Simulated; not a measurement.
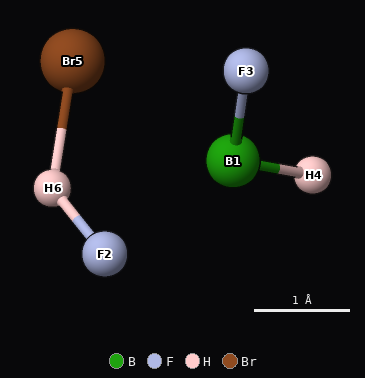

Fig. 1: The starting structure (ball-and-stick view, seen at a tilt; atoms are numbered from 1 in the order of the input). Bond lengths as drawn: Br–H 1.51 Å, B–F 1.32 Å, B–H 1.19 Å and F–H 1.07 Å.

## BH₂BrF₂: geometry relaxation

BH₂BrF₂, computed with RKS PBE/def2-SVP.

The input holds or restrains some coordinates. It belongs to a series of runs on one base structure; here: pulled along the bonds that form and break, towards end B. Figures and captions count atoms from 1; the log counts them from 0 in places.

### Input
```yaml
crystal:
  periodic: [false, false, false]
  atoms:
    - { symbol: B, position_ang: [0.0, 0.0, 0.0] }
    - { symbol: F, position_ang: [0.0, 0.0, 1.67] }
    - { symbol: F, position_ang: [1.1431, 0.0, -0.66] }
    - { symbol: H, position_ang: [-1.0305, 0.0, -0.595] }
    - { symbol: Br, position_ang: [0.1049, 2.2181, 0.7379] }
    - { symbol: H, position_ang: [0.0503, 1.0645, 1.7044] }
basis:
  gaussian: { orbitals: def2-SVP }
hamiltonian:
  xc: pbe
relax:
  f_tol: 0.15
  max_steps: 25
  restrain:
    - { distance: [0, 4], at: 2.04, k: 30.0 }
    - { distance: [5, 1], at: 0.92, k: 30.0 }
    - { distance: [0, 1], at: 2.52, k: 30.0 }
    - { distance: [5, 4], at: 2.75, k: 30.0 }
output:
  orbitals: {}
```

Machine: 2 threads of Arm Neoverse V1, 24 GiB of memory available, shared host.

Launch command:
```bash
dft run input.yaml --threads 2 --pin off --max-ram 3072MiB --backend cpu --events-out ev --progress --plain --runs-dir out
```

### Log
```
The last accepted step is kept in [file] (removed where the run ends without a failure and the disk answers)
Engine: dft, aarch64-unknown-linux-gnu
Functional definition: PBE
  parameter kappa = 0.804
  parameter beta = 0.06672455060314922
  exchange = pbe_x(kappa = kappa, mu = beta*pi^2/3)
  correlation = pbe_c(beta = beta)
911 factors; their error is unknown
mean field evaluation 1: about -76158.1675 eV, gradient 3.1e1 eV
mean field evaluation 2: about -76154.9275 eV, gradient 5.7e1 eV
mean field evaluation 4: about -76159.7083 eV, gradient 2.1e0 eV
mean field evaluation 8: about -76159.6344 eV, gradient 9.3e-2 eV
mean field -76159.63444923 eV, -2798.8149431549 hartree, gradient 6.6e-5 eV, S^2 0.000000; 0 other end points of the search recorded, 0 dependent functions left out
the calculation of the forces begins
reference -76159.63447657 eV, -2798.8149441595 hartree; 30, 30 occupied and 54, 54 virtual orbitals, 911 factors
relax step   1: F+E_penalty+E_count = -76159.63444923 eV  Δ(F+E_penalty+E_count) = +0.000e0 eV  max|allowed force component| = 5.629e0 eV/Å  E_restraint = 35.72282069 eV  max|allowed force component, restraints' pulls added| = 3.207e1 eV/Å  Δτ_max = 0.0000 Å  (25 SCF iters, accepted)
  distance B 0 - Br 4 = 2.3400 Å
  distance H 5 - F 1 = 1.0662 Å
  distance B 0 - F 1 = 1.6700 Å
  distance H 5 - Br 4 = 1.5060 Å
these checks for a lower state are left out or cut short: starts, cluster_reference, orbital_swaps, neighbouring_geometries, increment
911 factors; their error is unknown
mean field evaluation 16: about -76159.3534 eV, gradient 1.9e1 eV
mean field -76160.27749404 eV, -2798.8385746158 hartree, gradient 1.3e-5 eV, S^2 0.000000; 0 other end points of the search recorded, 0 dependent functions left out
[... from here on the field's lines of each further geometry are left out, up to the last ...]
relax step   2: F+E_penalty+E_count = -76160.27749404 eV  Δ(F+E_penalty+E_count) = -6.430e-1 eV  max|allowed force component| = 3.345e0 eV/Å  E_restraint = 18.58678708 eV  max|allowed force component, restraints' pulls added| = 2.078e1 eV/Å  Δτ_max = 0.1953 Å  (32 SCF iters, accepted)
relax step   3: F+E_penalty+E_count = -76160.50998712 eV  Δ(F+E_penalty+E_count) = -2.325e-1 eV  max|allowed force component| = 3.433e0 eV/Å  E_restraint = 6.61683506 eV  max|allowed force component, restraints' pulls added| = 1.284e1 eV/Å  Δτ_max = 0.1948 Å  (31 SCF iters, accepted)
relax step   4: F+E_penalty+E_count = -76160.88555096 eV  Δ(F+E_penalty+E_count) = -3.756e-1 eV  max|allowed force component| = 1.605e0 eV/Å  E_restraint = 0.83363151 eV  max|allowed force component, restraints' pulls added| = 5.030e0 eV/Å  Δτ_max = 0.1949 Å  (28 SCF iters, accepted)
relax step   5: F+E_penalty+E_count = -76160.94680373 eV  Δ(F+E_penalty+E_count) = -6.125e-2 eV  max|allowed force component| = 1.458e0 eV/Å  E_restraint = 0.35902250 eV  max|allowed force component, restraints' pulls added| = 3.506e0 eV/Å  Δτ_max = 0.2000 Å  (29 SCF iters, accepted)
relax step   6: F+E_penalty+E_count = -76160.66749460 eV  Δ(F+E_penalty+E_count) = +2.793e-1 eV  max|allowed force component| = 5.295e0 eV/Å  E_restraint = 0.13858435 eV  max|allowed force component, restraints' pulls added| = 5.259e0 eV/Å  Δτ_max = 0.1948 Å  (29 SCF iters, rejected (line search))
relax step   7: F+E_penalty+E_count = -76160.99947008 eV  Δ(F+E_penalty+E_count) = -5.267e-2 eV  max|allowed force component| = 1.204e0 eV/Å  E_restraint = 0.02556531 eV  max|allowed force component, restraints' pulls added| = 1.217e0 eV/Å  Δτ_max = 0.0941 Å  (27 SCF iters, accepted)
relax step   8: F+E_penalty+E_count = -76161.00280050 eV  Δ(F+E_penalty+E_count) = -3.330e-3 eV  max|allowed force component| = 1.060e0 eV/Å  E_restraint = 0.02306386 eV  max|allowed force component, restraints' pulls added| = 9.592e-1 eV/Å  Δτ_max = 0.0336 Å  (24 SCF iters, accepted)
relax step   9: F+E_penalty+E_count = -76160.94868076 eV  Δ(F+E_penalty+E_count) = +5.412e-2 eV  max|allowed force component| = 1.321e0 eV/Å  E_restraint = 0.06186696 eV  max|allowed force component, restraints' pulls added| = 2.675e0 eV/Å  Δτ_max = 0.1465 Å  (30 SCF iters, rejected (line search))
relax step  10: F+E_penalty+E_count = -76161.00943583 eV  Δ(F+E_penalty+E_count) = -6.635e-3 eV  max|allowed force component| = 8.742e-1 eV/Å  E_restraint = 0.01654629 eV  max|allowed force component, restraints' pulls added| = 2.133e-1 eV/Å  Δτ_max = 0.0708 Å  (27 SCF iters, accepted)
relax step  11: F+E_penalty+E_count = -76161.00923905 eV  Δ(F+E_penalty+E_count) = +1.968e-4 eV  max|allowed force component| = 8.781e-1 eV/Å  E_restraint = 0.01618498 eV  max|allowed force component, restraints' pulls added| = 2.577e-1 eV/Å  Δτ_max = 0.0083 Å  (25 SCF iters, accepted)
relax step  12: F+E_penalty+E_count = -76161.00924526 eV  Δ(F+E_penalty+E_count) = -6.213e-6 eV  max|allowed force component| = 8.783e-1 eV/Å  E_restraint = 0.01618224 eV  max|allowed force component, restraints' pulls added| = 2.608e-1 eV/Å  Δτ_max = 0.0042 Å  (21 SCF iters, accepted)
the calculation of the forces begins
reference -76161.01005169 eV, -2798.8654956127 hartree; 30, 30 occupied and 54, 54 virtual orbitals, 911 factors
relax step  13: F+E_penalty+E_count = -76161.01002493 eV  Δ(F+E_penalty+E_count) = -7.797e-4 eV  max|allowed force component| = 8.980e-1 eV/Å  E_restraint = 0.01582683 eV  max|allowed force component, restraints' pulls added| = 1.806e-2 eV/Å  Δτ_max = 0.0302 Å  (24 SCF iters, accepted)
  distance B 0 - Br 4 = 2.0106 Å
  distance H 5 - F 1 = 0.9329 Å
  distance B 0 - F 1 = 2.5158 Å
  distance H 5 - Br 4 = 2.7470 Å
911 factors; their error is unknown
mean field evaluation 96: about -76161.0627 eV, gradient 3.8e0 eV
```

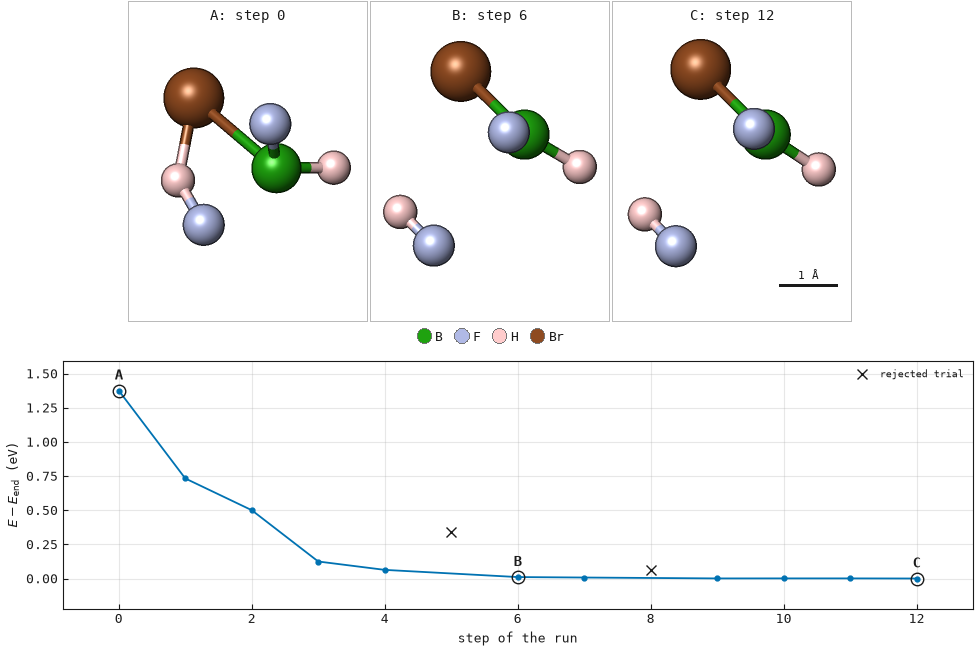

Fig. 2: Frames of the restrained relaxation (ball-and-stick view, seen at a tilt) above the curves, on which the letters mark them (the first geometry is step 0 here and step 1 in the log).

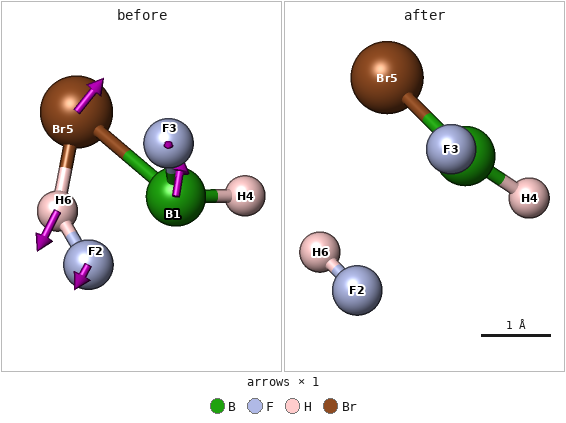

Fig. 3: Before (left) and after (right) the restrained relaxation, at one scale (ball-and-stick view, seen at a tilt). The pink arrows give the displacements, at true length. Over 12 geometry steps the energy falls by 1.376 eV. Largest force component: 5.6 eV/Å at the start, 0.9 eV/Å at the end. The line search rejected the trial steps at points 5, 8 (counted from 0) and went back. H6 moves most after the best rigid fit: 0.67 Å. Largest moves by element: H 0.67 Å, Br 0.64 Å, B 0.62 Å, F 0.43 Å. Distances before and after: Br5–H6 1.506 → 2.747 Å, B1–Br5 2.340 → 2.011 Å, F2–H6 1.066 → 0.933 Å, B1–H4 1.190 → 1.207 Å. Bonds break: Br5–H6 (1.51 → 2.75 Å). Among the angles that change: F3–B1–Br5 96.8° → 117.4°, H4–B1–Br5 101.3° → 118.7°, F3–B1–H4 120.0° → 123.2°. (Atoms are counted from 1 in the order of the input.)

```
mean field -76161.01002493 eV, -2798.8654946294 hartree, gradient 7.7e-5 eV, S^2 0.000000; 1 other end points of the search recorded, 0 dependent functions left out
the calculation of the forces begins
reference -76161.01005169 eV, -2798.8654956127 hartree; 30, 30 occupied and 54, 54 virtual orbitals, 911 factors
Total energy: -76161.01005169 eV, -2798.8654956127 hartree
Atom 0 at     0.010148     0.491603    -0.373912 Å, force     0.015388     0.810117     0.348785 eV/Å
Atom 1 at     0.021794    -0.213303     2.041127 Å, force    -0.026285    -0.323755    -0.211332 eV/Å
Atom 2 at     1.162263    -0.083686    -0.634121 Å, force    -0.003310     0.000466    -0.003404 eV/Å
Atom 3 at    -1.054948    -0.037038    -0.581007 Å, force     0.002297    -0.001979     0.000530 eV/Å
Atom 4 at     0.040629     2.434716     0.141836 Å, force    -0.010290    -0.898011    -0.159949 eV/Å
Atom 5 at     0.087915     0.690308     2.263376 Å, force     0.022200     0.413163     0.025370 eV/Å
Dipole moment:    -0.067704     0.118562     0.125574 e Å
```

### Trajectory as extended XYZ (Å, eV, eV/Å), 13 frames, from step=1 to step=13
```
6
Properties=species:S:1:pos:R:3:forces:R:3 step=1 energy=-76159.63445
B     0.0000    0.0000    0.0000    0.5394   3.0568   0.6906
F     0.0000    0.0000    1.6700   -0.0357  -5.6289  -0.7875
F     1.1431    0.0000   -0.6600    0.1927  -1.4681   0.6446
H    -1.0305    0.0000   -0.5950   -0.6129  -0.8901   0.3592
Br    0.1049    2.2181    0.7379   -0.1764   4.0360  -2.1098
H     0.0503    1.0645    1.7044    0.0928   0.8943   1.2030
6
Properties=species:S:1:pos:R:3:forces:R:3 step=2 energy=-76160.27749
B     0.0010    0.1071   -0.0823    0.8009   3.3448   0.7764
F    -0.0009   -0.0591    1.7990    0.0221  -1.8567  -0.8529
F     1.1586   -0.0149   -0.6685    0.3521  -1.3105   0.3634
H    -1.0418   -0.0084   -0.6022   -0.9242  -0.8772   0.1504
Br    0.1059    2.3208    0.5718   -0.3096  -0.1435  -0.3319
H     0.0450    0.9371    1.8396    0.0587   0.8430  -0.1054
6
Properties=species:S:1:pos:R:3:forces:R:3 step=3 energy=-76160.50999
B     0.0100    0.2469   -0.1945    0.1202   3.4325   0.7084
F    -0.0017   -0.0972    1.9322   -0.0966  -3.0923  -0.6358
F     1.1696   -0.0307   -0.6713    0.9010  -1.2184  -0.0866
H    -1.0547   -0.0196   -0.6041   -0.7638  -0.7911   0.0971
Br    0.1043    2.3727    0.4075   -0.2924  -1.1995  -0.1944
H     0.0402    0.8105    1.9875    0.1315   2.8688   0.1113
6
Properties=species:S:1:pos:R:3:forces:R:3 step=4 energy=-76160.88555
B     0.0048    0.4098   -0.3014    1.3688   1.5892  -0.1224
F    -0.0062   -0.1769    2.0348   -0.0654  -1.5214  -0.4758
F     1.2017   -0.0575   -0.6743   -1.1239  -0.0742   0.4344
H    -1.0706   -0.0353   -0.5936   -0.0398  -0.2863   0.1472
Br    0.1001    2.4111    0.2402   -0.2216  -1.3125  -0.1384
H     0.0380    0.7315    2.1516    0.0819   1.6051   0.1550
6
Properties=species:S:1:pos:R:3:forces:R:3 step=5 energy=-76160.94680
B    -0.0273    0.4546   -0.3498    1.4583   1.0415   0.5774
F    -0.0546   -0.1853    2.0033    0.0724   0.2663  -0.0993
F     1.1847   -0.1064   -0.4887   -1.2330   0.3338  -0.0157
H    -1.0762   -0.0095   -0.6909   -0.1039  -0.2296  -0.0548
Br    0.0065    2.4278    0.2117   -0.0578  -1.2181  -0.2963
H     0.2347    0.7015    2.1718   -0.1359  -0.1939  -0.1114
6
Properties=species:S:1:pos:R:3:forces:R:3 step=6 energy=-76160.66750 accepted=F
B     0.0235    0.4770   -0.3619   -5.2952   3.0553   0.3485
F    -0.1701   -0.1641    2.0815    1.3818   1.7375   0.2036
F     1.1043   -0.0767   -0.4780    5.1085  -2.5439  -0.3635
H    -1.0226    0.0143   -0.7573   -0.0074  -0.1431   0.1436
Br   -0.0699    2.4039    0.1348    0.2017  -0.4274   0.0380
H     0.4026    0.6283    2.2381   -1.3894  -1.6783  -0.3701
6
Properties=species:S:1:pos:R:3:forces:R:3 step=7 energy=-76160.99947
B     0.0042    0.4971   -0.3807   -0.1001   0.6653   0.4063
F    -0.0253   -0.1981    2.0381   -0.2846  -1.1396  -0.3662
F     1.1605   -0.1111   -0.5319   -0.0481   0.0732  -0.0685
H    -1.0609   -0.0030   -0.6657    0.1103  -0.0204  -0.0110
Br    0.0057    2.4260    0.1525    0.0721  -0.7826  -0.1859
H     0.1836    0.6717    2.2450    0.2503   1.2040   0.2252
6
Properties=species:S:1:pos:R:3:forces:R:3 step=8 energy=-76161.00280
B     0.0074    0.5005   -0.3683   -0.1127   0.6854   0.3277
F    -0.0372   -0.2130    2.0444   -0.2387  -0.9571  -0.3230
F     1.1646   -0.0994   -0.5414   -0.0297   0.0561  -0.0368
H    -1.0580   -0.0087   -0.6327    0.0939  -0.0164  -0.0052
Br    0.0106    2.4382    0.1376    0.0667  -0.8278  -0.1431
H     0.1804    0.6650    2.2178    0.2204   1.0599   0.1805
6
Properties=species:S:1:pos:R:3:forces:R:3 step=9 energy=-76160.94868 accepted=F
B    -0.0243    0.5014   -0.3809    1.0111   0.2809   0.3839
F    -0.0995   -0.1893    2.0416    0.6562   1.3208   0.1944
F     1.1693   -0.1162   -0.4763   -1.1285   0.6291   0.0129
H    -1.0637   -0.0101   -0.7277    0.0852  -0.0143   0.0149
Br   -0.0378    2.4362    0.1529    0.0803  -0.9639  -0.2343
H     0.3238    0.6606    2.2476   -0.7044  -1.2526  -0.3719
6
Properties=species:S:1:pos:R:3:forces:R:3 step=10 energy=-76161.00944
B     0.0122    0.4928   -0.3740   -0.0552   0.8099   0.3590
F    -0.0149   -0.2124    2.0403   -0.0652  -0.4675  -0.2439
F     1.1664   -0.0895   -0.6066    0.0036  -0.0073  -0.0146
H    -1.0555   -0.0245   -0.6007    0.0410  -0.0172  -0.0069
Br    0.0366    2.4341    0.1427    0.0148  -0.8742  -0.1588
H     0.1231    0.6820    2.2556    0.0610   0.5563   0.0653
6
Properties=species:S:1:pos:R:3:forces:R:3 step=11 energy=-76161.00924
B     0.0121    0.4924   -0.3729   -0.0419   0.8154   0.3426
F    -0.0083   -0.2130    2.0414   -0.0637  -0.4970  -0.2532
F     1.1657   -0.0888   -0.6113    0.0025  -0.0102  -0.0081
H    -1.0556   -0.0252   -0.5986    0.0349  -0.0174   0.0005
Br    0.0389    2.4342    0.1423    0.0088  -0.8781  -0.1539
H     0.1149    0.6830    2.2563    0.0594   0.5872   0.0722
6
Properties=species:S:1:pos:R:3:forces:R:3 step=12 energy=-76161.00924
B     0.0111    0.4921   -0.3728   -0.0421   0.8150   0.3434
F    -0.0042   -0.2126    2.0417   -0.0627  -0.4992  -0.2532
F     1.1653   -0.0869   -0.6132    0.0028  -0.0099  -0.0085
H    -1.0560   -0.0279   -0.5958    0.0338  -0.0172  -0.0005
Br    0.0351    2.4342    0.1414    0.0100  -0.8783  -0.1536
H     0.1165    0.6839    2.2559    0.0582   0.5896   0.0725
6
Properties=species:S:1:pos:R:3:forces:R:3 step=13 energy=-76161.01002
B     0.0101    0.4916   -0.3739    0.0154   0.8101   0.3488
F     0.0218   -0.2133    2.0411   -0.0263  -0.3238  -0.2113
F     1.1623   -0.0837   -0.6341   -0.0033   0.0005  -0.0034
H    -1.0549   -0.0370   -0.5810    0.0023  -0.0020   0.0005
Br    0.0406    2.4347    0.1418   -0.0103  -0.8980  -0.1599
H     0.0879    0.6903    2.2634    0.0222   0.4132   0.0254
```

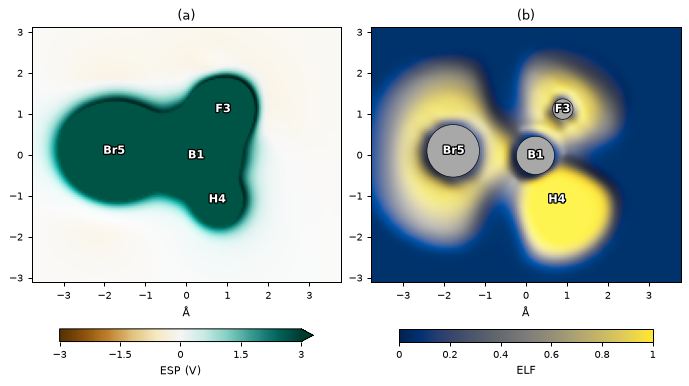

Fig. 4: (a) molecular electrostatic potential; (b) electron localisation function on the plane of atoms F3, B1 and Br5. Grey discs, where drawn, cover atomic cores. The section cuts through B, F, H and Br sites. B–F (1.31 Å): the ELF peaks at about 0.85 between the atoms, which marks a polar covalent bond. B–Br (2.01 Å): the ELF peaks at about 0.90 between the atoms (a polar covalent bond).

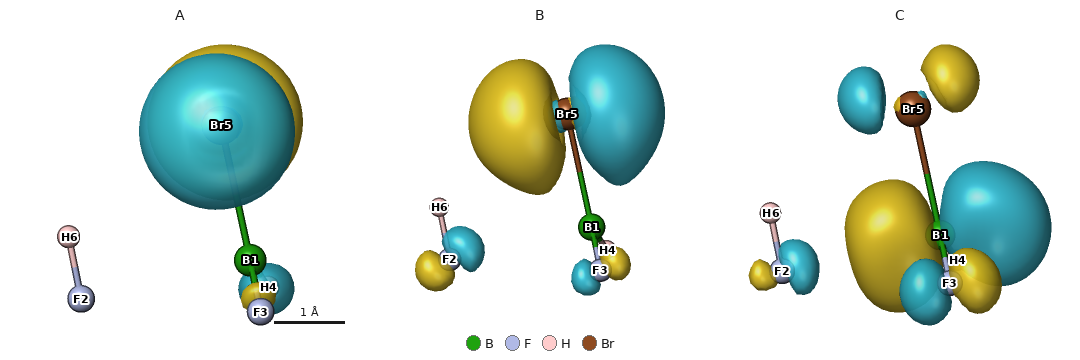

Fig. 5: Three frontier orbitals at ±0.15 Å⁻³ᐟ² (yellow and cyan are the two phases). B is the HOMO−1 (−7.68 eV). A is the HOMO (−7.21 eV). C is the LUMO (−1.83 eV). Its weight (Hirshfeld) is mainly on B1 (55 %), Br5 (15 %) and F3 (15 %). The HOMO–LUMO gap is 5.38 eV between the orbital energies.

### Results in brief

```tsv
quantity	value
outcome	converged under the restraints of the input
total energy	−76161.0101 eV
mean-field energy	−76161.0101 eV
largest force (length of the vector) at the end, held atoms and coordinates included	0.912 eV/Å
wall time	18 s (CPU time 33 s)
peak memory	0.12 GiB
```
